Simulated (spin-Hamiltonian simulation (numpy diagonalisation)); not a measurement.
# Zeeman diagram of Cr³⁺

Levels of a spin Hamiltonian for Cr³⁺ with the field along x. Spin S = 3/2; g = 1.9700; D = 8380 MHz.

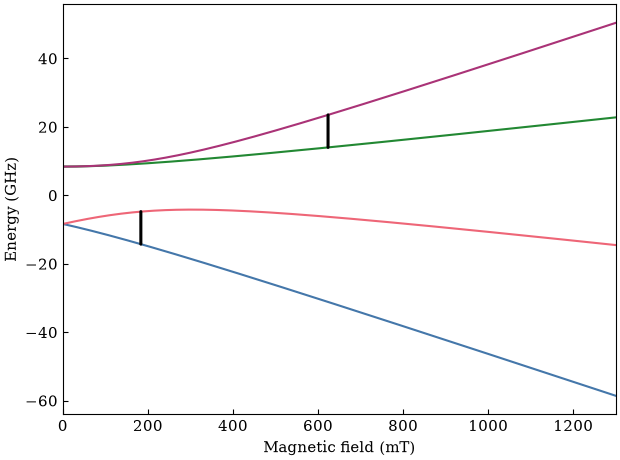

The diagram has 4 levels: 2S + 1 = 4 for the electron spin; the nucleus is left out. At zero field they fall into two groups, 16800 MHz apart. The splitting is the zero-field splitting of the electron spin. Short strokes mark the allowed transitions at 9.5 GHz: 183.3 mT and 623.4 mT. Levels 2 and 3, counted from below, come closest at 204 mT, where 14000 MHz still part them.

Values given without a source come from calculations.
